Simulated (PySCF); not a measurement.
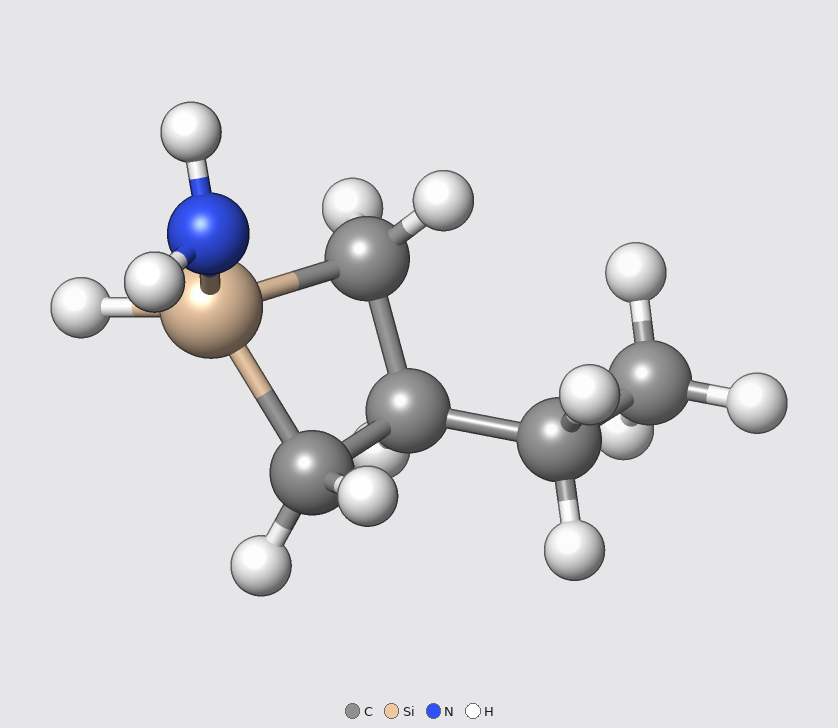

The geometry was computed by an optimisation with GFN2-xTB. No frequency run is at hand to confirm it as a minimum. Level of theory: PBE0/def2-SVPD, gas phase (PySCF 2.14.0). Excitations: vertical, linear response.

What does the calculation give?

The species is C5H13NSi (`CC[C@H]1C[Si@@H](N)C1`).
- dipole moment: 1.09 D
- HOMO energy (Kohn–Sham orbital): −7.11 eV
- LUMO energy (Kohn–Sham orbital): 0.49 eV
- HOMO–LUMO gap: 7.60 eV
- mean static polarisability: 92.5 bohr³
- lowest vertical singlet excitation: 6.29 eV
- its oscillator strength: 0.018
- brightest of the 6 lowest singlets: 7.32 eV
- its oscillator strength: 0.08

The geometry is semi-empirical. Around Si such bond lengths and angles can be off by a tenth of an ångström or more and by several degrees, and values that hang on the shape move with them.

Cost: the TDDFT PBE0/def2-SVPD run behind this (20 atoms in its input) needed 78 s on one thread of Arm Neoverse N1, with a peak memory of 0.98 GiB. The host was shared with other jobs, which can slow a run.
